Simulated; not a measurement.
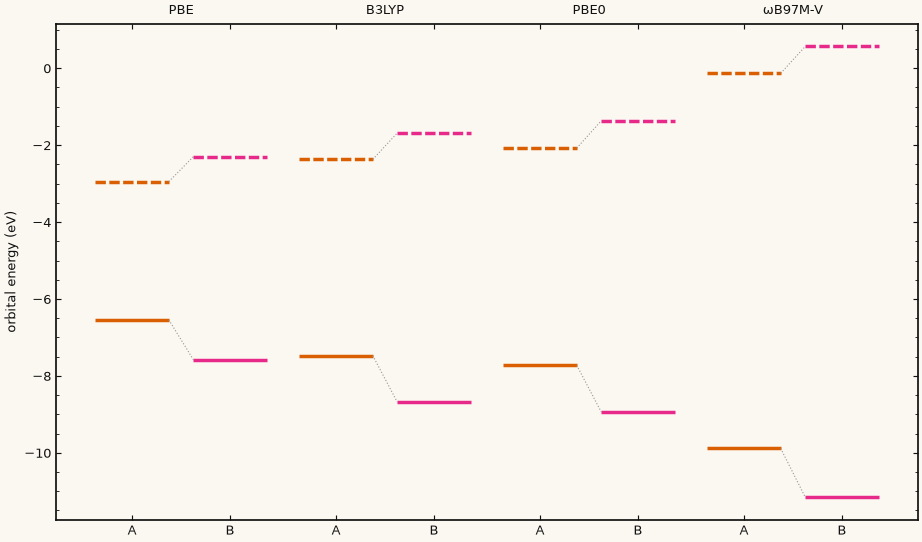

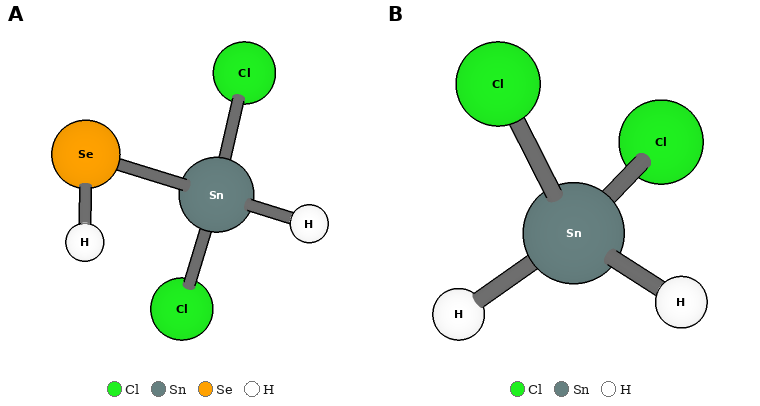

One change: A, SnH₂SeCl₂ (SMILES [Cl][SnH]([Cl])[SeH]), becomes B, SnH₂Cl₂ (SMILES [Cl][SnH2][Cl]). SeH on Sn is replaced by H. HOMO (solid) and LUMO (dashed) computed in def2-TZVPP at PBE0-D4/def2-TZVP geometries, both minima by their frequencies, gas phase. Empty levels above zero depend strongly on the basis.

Question: What does the change do to HOMO and LUMO?

Answer: PBE: the HOMO falls by 1.03 eV, the LUMO rises by 0.65 eV, and the separation goes from 3.59 to 5.28 eV. B3LYP: the HOMO falls by 1.21 eV, the LUMO rises by 0.69 eV, and the separation goes from 5.10 to 7.00 eV. PBE0: the HOMO falls by 1.21 eV, the LUMO rises by 0.71 eV, and the separation goes from 5.65 to 7.57 eV. ωB97M-V: the HOMO falls by 1.27 eV, the LUMO rises by 0.70 eV, and the separation goes from 9.76 to 11.72 eV.

Question: Do the functionals agree on the effect?

Answer: They agree on the direction for both levels; the HOMO shift lies between −1.27 and −1.03 eV and the LUMO shift between 0.65 and 0.71 eV, while the separations themselves differ by up to 6.4 eV between functionals.

Known limits of this run: core potentials past krypton; spin-orbit coupling is left out, and with Sn it can shift these values.
